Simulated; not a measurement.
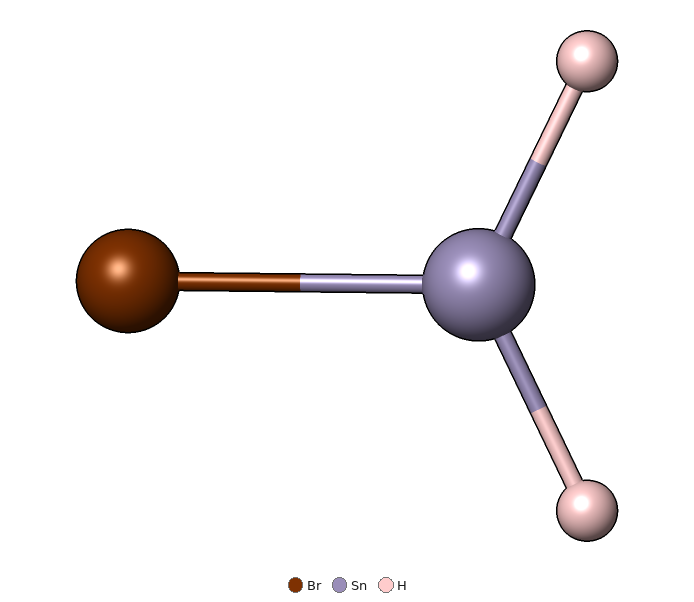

Charge +1, singlet. The computed structure is the end point of a PBE0-D4/def2-TZVP optimisation. No frequency run is at hand to confirm it as a minimum. Level of theory: RKS PBE0-D4/def2-TZVPP, core potentials on Sn.

Predict the main results.

The species is BrH2Sn(+).
- HOMO energy (Kohn–Sham orbital): −14.07 eV
- LUMO energy (Kohn–Sham orbital): −8.96 eV
- HOMO–LUMO gap: 5.11 eV

The PBE0-D4/def2-TZVPP run behind this (4 atoms in its input) took 1.9 s (wall time) on 2 threads of Arm Neoverse V1. The host was shared, and the program was a development build.
